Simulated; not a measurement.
C2H4BrCu (SMILES [Br][Cu]1<-[CH2]=[CH2]->1)

```xyz
8

C    -0.3492    0.3908    0.6833
C     0.5546   -0.6312    0.5691
Br   -0.1042    0.1578   -3.5219
Cu    0.0059    0.0098   -1.3049
H    -0.0226    1.4256    0.8324
H    -1.4180    0.1931    0.8194
H     0.2375   -1.6789    0.6102
H     1.6329   -0.4463    0.6232
```

Geometry: PBE0-D3(BJ)/def2-SVP.

Theory: isolated molecule in a Gaussian basis; Kohn-Sham density functional theory, functional PBE0.

Predict the electron density and electron localisation function between the atoms.

Answer. C–C (1.37 Å): the density is about 2.2 e/Å³ at the midpoint; the ELF peaks at about 0.90 between the atoms: a covalent bond.
C–Cu (2.06 Å): ρ is about 0.57 e/Å³ halfway; the ELF peaks at about 0.75 in the valence shell of C, 0.7 Å from its nucleus, and is about 0.25 at the midpoint.
Cu–Br (2.22 Å): the density is about 0.67 e/Å³ at the midpoint; the ELF peaks at about 0.75 in the valence shell of Br, 0.9 Å from its nucleus, and is about 0.50 at the midpoint.

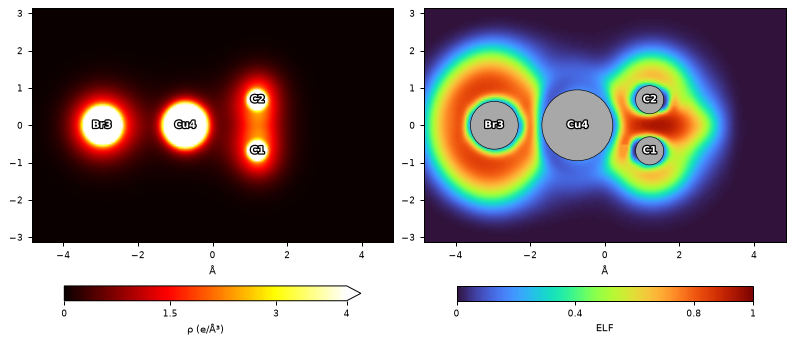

Computed electron density and electron localisation function on the plane of atoms C2, Cu4 and Br3, in this order. Grey discs cover the atomic cores in the ELF map. 

Timing: the run behind this (8 atoms in its input) took 32 s (wall time) on 2 threads of AMD EPYC (Zen 3). Command: `dft run input.yaml --threads 2 --pin off --max-ram 4350MiB --events-out events.jsonl --progress --plain --runs-dir runs`. The host was shared, and the program was a development build.
